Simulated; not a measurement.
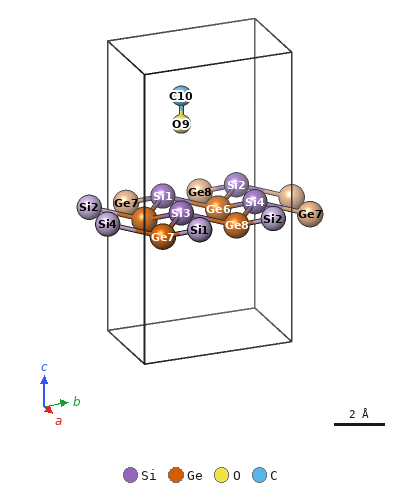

The structure (ball-and-stick view of the cell of the calculation, with the vacuum cut short, seen slightly off an axis; neighbours outside the cell are drawn fainter; atoms are numbered from 1 in the order of the input). An atom can appear more than once, as a periodic image. Near neighbours in the periodic cell (some may lie outside the picture): Si has 3 Ge at 2.34 Å; Ge has 3 Si at 2.34 Å; O has 1 C at 1.15 Å; C has 1 O at 1.15 Å.

# Ge4Si4CO: single-point calculation

Ge4Si4CO (slab, 10 atoms in the cell), computed with DFT, PBE, dispersion d3bjatm, plane waves, PAW, PAW set soft_1, no spin polarisation.

Figures and captions count atoms from 1; the log counts them from 0 in places.

### The input
```yaml
crystal:
  lattice:
    - [7.8413038809, -1.0e-10, 0.0]
    - [-3.9206519404, 6.7907683597, 0.0]
    - [0.0, 0.0, 19.4380085019]
  atoms:
    - { symbol: Si, position: [0.1666666667, 0.3333333333, 0.2360328478] }
    - { symbol: Si, position: [0.1666666667, 0.8333333333, 0.2360328478] }
    - { symbol: Si, position: [0.6666666667, 0.3333333333, 0.2360328478] }
    - { symbol: Si, position: [0.6666666667, 0.8333333333, 0.2360328478] }
    - { symbol: Ge, position: [0.3333333333, 0.1666666667, 0.2057823979] }
    - { symbol: Ge, position: [0.3333333333, 0.6666666667, 0.2057823979] }
    - { symbol: Ge, position: [0.8333333333, 0.1666666667, 0.2057823979] }
    - { symbol: Ge, position: [0.8333333333, 0.6666666667, 0.2057823979] }
    - { symbol: O, position: [0.3333333333, 0.4166666667, 0.3955142062] }
    - { symbol: C, position: [0.3333333333, 0.4166666667, 0.4546766456] }
kpoints:
  mp_grid: { grid: [6, 6, 1] }
hamiltonian:
  xc: pbe
  pseudopotentials: { kind: paw, paw: { folder: soft_1 } }
  dispersion: d3bjatm
scf:
  occupations: { method: gaussian, width: 0.1 }
  mixing: { preconditioner: ldos }
output:
  forces: true
  eigenvalues: true
efield:
  axis: 3
  dipole_correction: true
  ramp_width: 0.04
```

Machine: 1 thread of AMD EPYC (Zen 5), 32 GiB of memory available, shared host.

Command:
```bash
dft run input.yaml --threads 1 --pin off --max-ram 3072MiB --backend cpu --events-out ev --progress --plain --runs-dir out
```

### Log
```
Engine: dft, x86_64-unknown-linux-gnu
Pseudopotentials: kind: paw
Pseudopotential: Si, paw, valence charge 4, recommended cutoff 420 eV (normal), [file]
Pseudopotential: Ge, paw, valence charge 14, recommended cutoff 420 eV (normal), [file]
Pseudopotential: O, paw, valence charge 6, recommended cutoff 420 eV (normal), [file]
Pseudopotential: C, paw, valence charge 4, recommended cutoff 420 eV (normal), [file]
Functional definition: PBE
  parameter kappa = 0.804
  parameter beta = 0.06672455060314922
  exchange = pbe_x(kappa = kappa, mu = beta*pi^2/3)
  correlation = pbe_c(beta = beta)
Crystal: 10 atoms, lattice volume = 1035.044 Å³
Basis set: ecut = 420 eV, 20195 PW (Γ), exchange–correlation on 108×108×270 points (8 copies of the dense FFT grid, shifted against one another)
Bands: 51, of which v1, the nominal top of the filled ones, is band 41 counted from 1 (40 counted from 0)
Symmetry: 2 space group operations
Space group: Cm (ITA 8), of the structure as read, at distance tolerance 1.0e-4 Å
k-points: 13 of 36 (time reversal used)
Non-local potential: Si, projectors of the file, l = 0: 2, l = 1: 2, l = 2: 1
Non-local potential: Ge, projectors of the file, l = 0: 2, l = 1: 2, l = 2: 3, l = 3: 1
Non-local potential: O, projectors of the file, l = 0: 2, l = 1: 2, l = 2: 1
Non-local potential: C, projectors of the file, l = 0: 2, l = 1: 2, l = 2: 1
PAW form: soft (Blöchl's): semilocal exchange-correlation on the pseudo side does not see the compensation charge
PAW one-centre angular grid: Si, 110 points (default); XC on 64 Gauss nodes
PAW one-centre angular grid: Ge, 590 points (default); XC on 64 Gauss nodes
PAW one-centre angular grid: O, 110 points (default); XC on 64 Gauss nodes
PAW one-centre angular grid: C, 110 points (default); XC on 64 Gauss nodes
Initial wavefunctions: pseudopotential atomic-orbital guess
Functional: x = pbe(κ = 0.804, μ = 0.2195149727645171), c = pbe(β = 0.06672455060314922)
SCF iter   1: F=—  HF=-20538.071268 eV  |F-HF|=—  |Δ(HF+E_count)|=         —  Δρ=2.43e-2  dr2=5.21e0  ethr=3.10e-3  p=-0.000 e·Å  D=-4.83e-7 V/Å  ΔV_dip=0.00 eV  dr2_dipole=1.55e-4  V_vac-E_F(+/−)=5.68/5.68 eV  ⟨swp⟩=14.5  Hψ=3673  notcnv=0
efield: sawtooth ramp at fractional position 0.8102 (placed from the atoms, in the widest stretch of the axis that holds none; the zero of the levels goes with the place), width 0.0400; the density the first Hamiltonian is built on has a dipole p = -0.000 e·Å; the dipole correction subtracts the counter field D = -4.83e-7 V/Å, which shifts the + side's vacuum level by +0.00 eV against the − side's; the planar-averaged density in the ramp window peaks in size at 1.1e-6 e/Å³
SCF iter   2: F=—  HF=-20538.951543 eV  |F-HF|=—  |Δ(HF+E_count)|=   8.80e-1  Δρ=3.47e-2  dr2=1.18e1  ethr=3.10e-3  p=0.104 e·Å  D=1.83e-2 V/Å  ΔV_dip=-0.35 eV  dr2_dipole=4.67e-2  V_vac-E_F(+/−)=3.84/4.20 eV  ⟨swp⟩=4.5  Hψ=1556  notcnv=0  defer=31
SCF iter   3: F=—  HF=-20537.106831 eV  |F-HF|=—  |Δ(HF+E_count)|=    1.84e0  Δρ=1.45e-2  dr2=2.42e0  ethr=3.10e-3  p=-0.174 e·Å  D=-3.04e-2 V/Å  ΔV_dip=0.59 eV  dr2_dipole=2.20e-2  V_vac-E_F(+/−)=5.11/4.52 eV  ⟨swp⟩=3.8  Hψ=1722  notcnv=0  defer=29
SCF iter   4: F=—  HF=-20536.601425 eV  |F-HF|=—  |Δ(HF+E_count)|=   5.05e-1  Δρ=4.25e-3  dr2=2.17e-1  ethr=2.95e-3  p=-0.078 e·Å  D=-1.36e-2 V/Å  ΔV_dip=0.26 eV  dr2_dipole=9.95e-4  V_vac-E_F(+/−)=4.80/4.54 eV  ⟨swp⟩=2.1  Hψ=1349  notcnv=0  defer=29
SCF iter   5: F=—  HF=-20536.557992 eV  |F-HF|=—  |Δ(HF+E_count)|=   4.34e-2  Δρ=4.98e-4  dr2=3.49e-3  ethr=2.64e-4  p=-0.050 e·Å  D=-8.69e-3 V/Å  ΔV_dip=0.17 eV  dr2_dipole=2.50e-4  V_vac-E_F(+/−)=4.66/4.49 eV  ⟨swp⟩=2.0  Hψ=1305  notcnv=0  defer=29
SCF iter   6: F=—  HF=-20536.557538 eV  |F-HF|=—  |Δ(HF+E_count)|=   4.53e-4  Δρ=1.10e-4  dr2=2.98e-4  ethr=4.25e-6  p=-0.036 e·Å  D=-6.30e-3 V/Å  ΔV_dip=0.12 eV  dr2_dipole=4.53e-5  V_vac-E_F(+/−)=4.62/4.50 eV  ⟨swp⟩=2.0  Hψ=1198  notcnv=0  defer=29
SCF iter   7: F=—  HF=-20536.557495 eV  |F-HF|=—  |Δ(HF+E_count)|=   4.30e-5  Δρ=2.95e-5  dr2=7.54e-6  ethr=3.63e-7  p=-0.040 e·Å  D=-6.95e-3 V/Å  ΔV_dip=0.14 eV  dr2_dipole=6.51e-7  V_vac-E_F(+/−)=4.62/4.49 eV  ⟨swp⟩=2.0  Hψ=789  notcnv=0  defer=29
SCF iter   8: F=—  HF=-20536.557626 eV  |F-HF|=—  |Δ(HF+E_count)|=   1.31e-4  Δρ=6.59e-6  dr2=7.35e-7  ethr=9.19e-9  p=-0.041 e·Å  D=-7.12e-3 V/Å  ΔV_dip=0.14 eV  dr2_dipole=2.98e-10  V_vac-E_F(+/−)=4.63/4.49 eV  ⟨swp⟩=2.0  Hψ=1168  notcnv=0  defer=29
SCF iter   9: F=—  HF=-20536.557627 eV  |F-HF|=—  |Δ(HF+E_count)|=   4.07e-7  Δρ=2.14e-6  dr2=1.37e-7  ethr=1.22e-10  p=-0.041 e·Å  D=-7.12e-3 V/Å  ΔV_dip=0.14 eV  dr2_dipole=3.13e-10  V_vac-E_F(+/−)=4.63/4.49 eV  ⟨swp⟩=19.5  Hψ=4002  notcnv=0
SCF iter  10: F=-20536.557627 eV  HF=-20536.557627 eV  |F-HF|=1.99e-8  |Δ(HF+E_count)|=   3.52e-8  Δρ=7.21e-7  dr2=5.50e-9  ethr=1.22e-10  p=-0.041 e·Å  D=-7.12e-3 V/Å  ΔV_dip=0.14 eV  dr2_dipole=1.02e-10  V_vac-E_F(+/−)=4.63/4.49 eV  ⟨swp⟩=5.5  Hψ=2220  notcnv=0
SCF 1 converged in 10 iterations: F = -20536.557627 eV  dr2 = 5.50e-9
  greatest PAW one-centre occupation: 0.998 electrons in one spin orbital (limit 2), on the Ge atom at site 6 (counted from 0), in its partial waves of l = 2
```

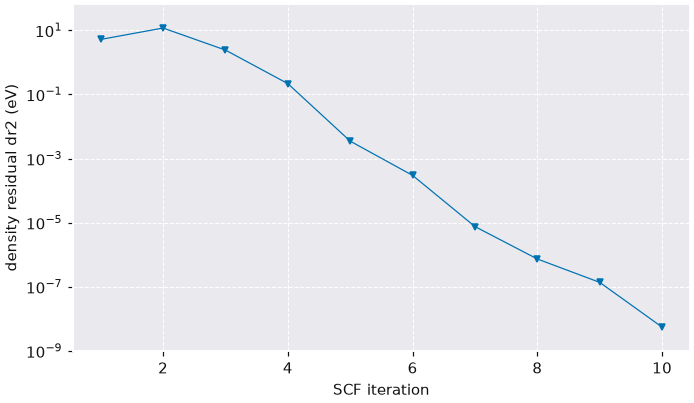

Convergence of the self-consistent field: density residual dr2 against the SCF iteration. The residual comes down, with one marked jump up, by a factor of about 2.5, at step 2.

```
SCF converged after 10 iterations
Free energy (F): -20536.557627 eV
Harris-Foulkes:  -20536.557627 eV  (|F-HF|=1.99e-8)
Internal energy: -20536.551386 eV  (E = F + TS)
E sigma→0 (E₀):  -20536.554506 eV
Entropy (-TS):   -0.006241 eV (-0.624 meV/atom)
Fermi energy:    -2.368264 eV
Dipole field:    D = -0.007113 V/Å  (p = -0.040686 e·Å, saw-weighted, corrected)
Work function:   Φ+ = 4.6267 eV   Φ− = 4.4885 eV
Levels:          The Fermi level and band energies are counted from a zero that moves with the ramp; work functions are not
--- Per-component energies (eV) ---
  E_band       = -1432.793499
  E_kinetic    = 766.187704
  E_local      = -34353.158461  (includes V_loc(G=0)·N_el)
  E_nonlocal   = 1037.758880
  E_hartree    = 16457.905363
  E_xc         = -619.803205
  E_vxc        = -584.562597  (∫ρ·V_xc dr)
  E_paw        = -10356.033453  (= ΣΔE_a)
  E_vpaw       = -1213.777232  (= ΣTr[D̂ρ^β])
  E_aug_tail   = 0.001001  (compensation charges beyond the density's cutoff)
  E_efield     = 0.000145  (sawtooth field / dipole correction)
  E_vefield    = -1.048652  (∫n·V_field dr)
  E_ewald      = 6532.069937
  E_disp       = -1.479296  (pairwise vdW)
  E_smearing   = -0.006241  (= −TS)
  E_closure    = 0.000000  (closes the sum)
  Σ components = -20536.557627   (vs F -20536.557627, Δ=0.00e0)
--- Forces (eV/Å), atoms counted from 1 ---
  atom   1  Si    -0.02849147    -0.01644956    -0.08100256
  atom   2  Si     0.00407178     0.00235085     0.00163730
  atom   3  Si    -0.01495945    -0.00177708     0.00948659
  atom   4  Si    -0.00901872    -0.01206673     0.00948659
  atom   5  Ge     0.00029402     0.00016369    -0.00697948
  atom   6  Ge     0.00028877     0.00017279    -0.00697948
  atom   7  Ge     0.01359335     0.00784813    -0.00437808
  atom   8  Ge    -0.00340030    -0.00196317     0.00726328
  atom   9  O      0.04569490     0.02638196     1.58714511
  atom  10  C     -0.00807181    -0.00466026    -1.51572153
  max |Σ_I F_I| component: 4.23e-5 eV/Å
--- Band table (eV; the first three rows and the last of 13) ---
  k-point 0: bands = ["-26.9456", "-26.7617", "-26.7572", "-26.7527", "-26.7508", "-26.7369", "-26.7365", "-26.7353", "-26.7333", "-26.7300", "-26.7289", "-26.7281", "-26.7276", "-26.6936", "-26.6934", "-26.6913", "-26.6908", "-26.6884", "-26.6820", "-26.6808", "-26.6797", "-13.6714", "-12.1171", "-11.5580", "-11.5555", "-11.5474", "-9.6283", "-9.5988", "-9.5894", "-9.5722", "-9.5471", "-6.9868", "-5.6350", "-4.6817", "-4.6812", "-4.6800", "-3.4672", "-3.4645", "-3.4437", "-3.1660", "-3.1649", "-1.7156", "-1.7127", "-1.6779", "-1.0983", "-0.9206", "-0.9205", "-0.9173", "-0.1005", "-0.0981", "0.0801"]
  k-point 1: bands = ["-26.9456", "-26.7614", "-26.7574", "-26.7525", "-26.7510", "-26.7368", "-26.7364", "-26.7352", "-26.7335", "-26.7299", "-26.7289", "-26.7282", "-26.7277", "-26.6932", "-26.6931", "-26.6913", "-26.6906", "-26.6880", "-26.6824", "-26.6812", "-26.6803", "-13.5923", "-12.1240", "-11.8755", "-11.5944", "-11.5847", "-9.5946", "-9.5784", "-9.4694", "-9.4598", "-9.1208", "-6.9864", "-5.6178", "-5.0684", "-5.0669", "-4.6098", "-3.9100", "-3.7437", "-3.4334", "-3.4135", "-3.3233", "-1.6249", "-1.6078", "-1.4070", "-0.7624", "-0.4643", "-0.3685", "-0.3644", "-0.1054", "-0.0942", "0.1319"]
  k-point 2: bands = ["-26.9456", "-26.7605", "-26.7579", "-26.7522", "-26.7513", "-26.7364", "-26.7362", "-26.7351", "-26.7339", "-26.7296", "-26.7289", "-26.7284", "-26.7281", "-26.6927", "-26.6923", "-26.6912", "-26.6903", "-26.6867", "-26.6834", "-26.6823", "-26.6816", "-13.3569", "-12.4639", "-12.1071", "-11.6619", "-11.6497", "-9.5864", "-9.5782", "-9.2087", "-9.2058", "-8.1285", "-6.9855", "-5.8801", "-5.6917", "-5.6891", "-4.7649", "-4.4026", "-4.2473", "-3.6856", "-3.4505", "-3.4289", "-1.4039", "-1.3923", "-0.9629", "-0.2936", "-0.1989", "-0.1174", "-0.0846", "0.2170", "0.9196", "0.9232"]
  k-point 12: bands = ["-26.9456", "-26.7605", "-26.7569", "-26.7538", "-26.7504", "-26.7368", "-26.7360", "-26.7348", "-26.7333", "-26.7305", "-26.7294", "-26.7284", "-26.7275", "-26.6936", "-26.6922", "-26.6887", "-26.6886", "-26.6879", "-26.6850", "-26.6835", "-26.6812", "-12.9772", "-12.9693", "-12.1069", "-11.6912", "-11.6851", "-9.5852", "-9.5774", "-9.0635", "-9.0599", "-7.0068", "-6.9526", "-6.9276", "-5.9764", "-5.9751", "-4.6914", "-4.6538", "-4.0803", "-4.0790", "-3.4690", "-3.4552", "-1.2801", "-1.2629", "-0.5500", "-0.5426", "-0.1482", "-0.1070", "0.1257", "0.1883", "2.0516", "2.1158"]
```

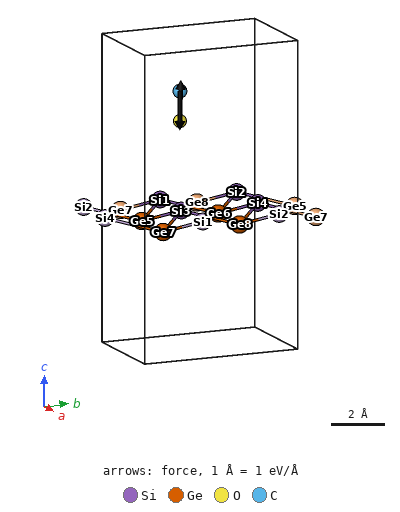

Forces on the atoms as black arrows (ball-and-stick view of the cell of the calculation, with the vacuum cut short, seen slightly off an axis; neighbours outside the cell are drawn fainter; atoms are numbered from 1 in the order of the input); the smallest are left out. The largest act on O9 (1.59 eV/Å); C10 (1.52 eV/Å). The geometry is not a stationary point of this energy.

### Summary

- outcome: converged
- electrons treated: 82
- free energy: −20536.5576 eV
- Fermi energy: −2.368 eV
- gap on the k-point mesh: 0.01 eV
- largest force (length of the vector): 1.588 eV/Å
- wall time: 20 s
- peak memory: 1.2 GiB

### Remarks

Settings chosen away from the usual ones: scf.mixing.preconditioner set to ldos; hamiltonian.dispersion set to d3bjatm (from d3bj); basis.ecutwfc removed.
